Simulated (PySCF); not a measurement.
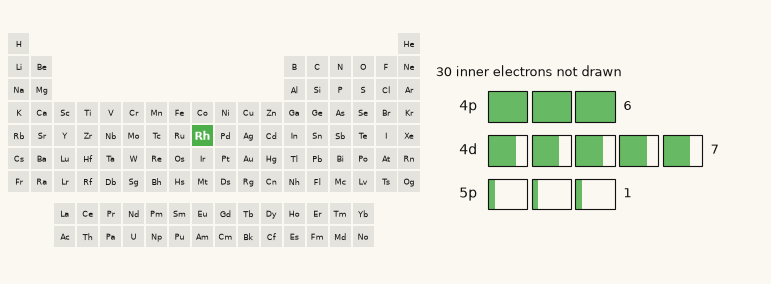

Left, the place of rhodium in the periodic table; right, the outer shells of the nominal configuration: a box for each of the 2l + 1 orbitals, shaded by the share of the shell that is filled, with the electron count at the right.

# Atomic calculation, with input and output: Rh⁺

System: Rh⁺, configuration 1s2 2s2 2p6 3s2 3p6 3d10 4s2 4p6 4d7 5p1, multiplicity 5.
Method: unrestricted HF, def2-QZVPPD with ECP28, scalar-relativistic core potential (PySCF).

## Input file
```python
from pyscf import gto, scf, dft, mp, cc
mol = gto.M(atom="Rh 0 0 0", charge=1, spin=4, symmetry="D2h",
            basis="def2-QZVPPD",
            ecp="def2-QZVPPD")
mf = scf.UHF(mol)
mf.irrep_nelec = {'Ag': (3, 2), 'B1g': (1, 1), 'B2g': (1, 0), 'B3g': (1, 0), 'B1u': (1, 1), 'B2u': (2, 1), 'B3u': (1, 1)}
mf.kernel()
```

The script is an equivalent of what the driver set up; the driver started from orbitals of its own, so the log can be shorter than this script's would be, and it computed the properties (radii, ⟨L²⟩, response) afterwards. It held the occupations shell by shell, which the script's counts by irreducible representation don't always enforce.

Hardware: 1 CPU thread, shared host.

## The program's output (extracts)
```
damping factor = 0
level_shift factor = 0
DIIS = <class 'pyscf.scf.diis.CDIIS'>
diis_start_cycle = 1
diis_space = 10
diis_damp = 0
SCF conv_tol = 1e-09
SCF conv_tol_grad = None
number electrons alpha = 10  beta = 6
cycle= 1 E= -109.287938048853  delta_E= -0.0105  |g|= 0.0439  |ddm|= 0.0486
cycle= 2 E= -109.288580474565  delta_E= -0.000642  |g|= 0.0124  |ddm|= 0.0152
cycle= 3 E= -109.288756678963  delta_E= -0.000176  |g|= 0.00583  |ddm|= 0.0115
cycle= 4 E= -109.288854116817  delta_E= -9.74e-05  |g|= 0.00483  |ddm|= 0.00843
cycle= 5 E= -109.288993960498  delta_E= -0.00014  |g|= 0.00348  |ddm|= 0.0151
cycle= 6 E= -109.289108938054  delta_E= -0.000115  |g|= 0.00193  |ddm|= 0.0187
cycle= 7 E= -109.289144775275  delta_E= -3.58e-05  |g|= 0.000802  |ddm|= 0.0126
cycle= 8 E= -109.289149183256  delta_E= -4.41e-06  |g|= 0.000222  |ddm|= 0.005
cycle= 9 E= -109.289149430466  delta_E= -2.47e-07  |g|= 6.97e-05  |ddm|= 0.00136
cycle= 10 E= -109.289149442618  delta_E= -1.22e-08  |g|= 2.62e-05  |ddm|= 0.000213
cycle= 11 E= -109.289149444453  delta_E= -1.84e-09  |g|= 6.5e-06  |ddm|= 9.1e-05
cycle= 12 E= -109.289149444588  delta_E= -1.35e-10  |g|= 1.62e-06  |ddm|= 3.11e-05
converged SCF energy = -109.289149444588  <S^2> = 6.0056199  2S+1 = 5.0022474
```

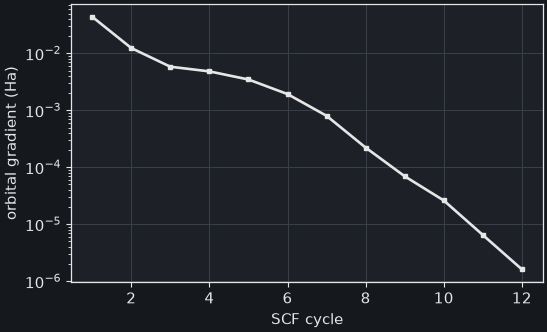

Convergence: orbital gradient against the SCF cycle. The residual falls at every step. It goes from 0.044 to 1.6×10⁻⁶ in 12 steps.

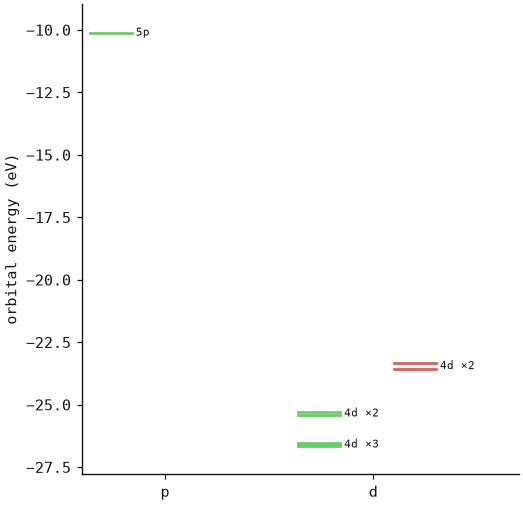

Orbital energies of the mean field, from the top down to −26.6 eV, by angular momentum, α spin at the left of each column and β at the right; ×n counts the orbitals under one label. The highest filled orbital is 5p α at −10.1 eV, the lowest empty one s α at −9.35 eV.

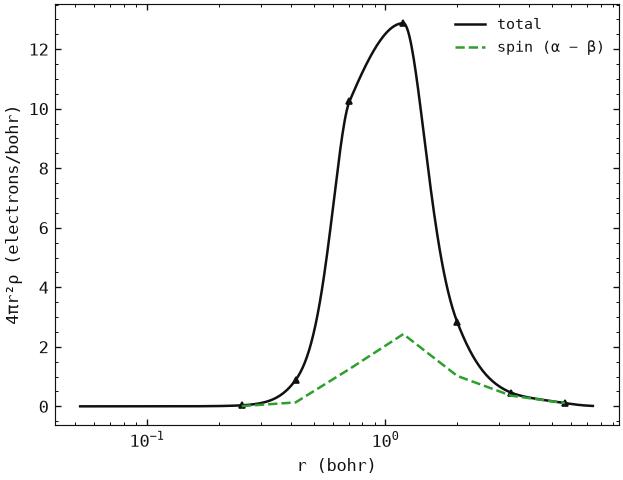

Spherically averaged radial density 4πr²ρ of the mean field (valence electrons alone, under a core potential) and its spin part; markers are the stored points, which are sparse, and the line is a monotone interpolation between them. The largest stored value is 12.9 electrons/bohr at r = 1.2 bohr. Root-mean-square radii of the shells: 4s 1.05, 4p 1.16, 4d 1.57, 5p 4.06 bohr.

## Summary

```
                                                quantity                   value
                                                 outcome               converged
total energy (valence electrons, under a core potential)     −109.289149 hartree
                                                    ⟨S²⟩                   6.006
                                                    ⟨L²⟩                   13.97
                                          SCF iterations                      12
                                                CPU time  23 s (integrals apart)
```

## Remarks

This is not the ground configuration of the species. ⟨L²⟩ departs from that of the intended term, so the determinant mixes terms. Limits: unstable response matrix: no polarizability.
